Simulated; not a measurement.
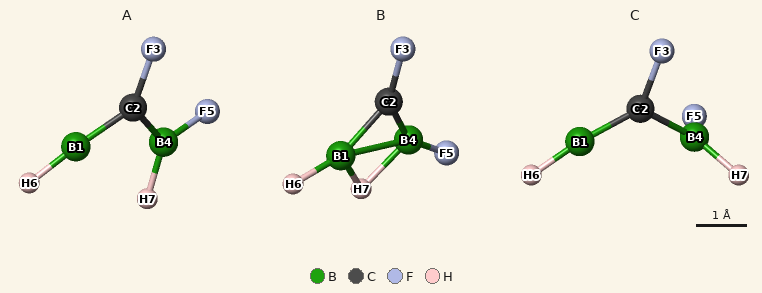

3 geometries from a converged minimum-energy path of CH$_{2}$B$_{2}$F$_{2}$, shuffled. A ball-and-stick model, seen from a free direction.

These are results of RKS PBE0/def2-SVP, not measurements. Settings: 7 movable images; climbing image; force threshold 0.05 eV/Å; iteration limit 60; starting path through a guess of the saddle point.

### Which frame is the transition state?

C. In order along the path, whose images run from 0 to 8: C (image 3, +0.68 eV), A (image 6, −0.06 eV), B (image 8, −0.97 eV). Forming: B1–H7 (3.51 → 3.39 at the top → 1.31 Å).

Wall-clock times: PBE0/def2-SVP vibrational analysis, 79 s; PBE0/def2-SVP path search (7 atoms), 4.1 min. They ran on one thread (processor not recorded). This isn't a like-for-like benchmark. The program was a development build.
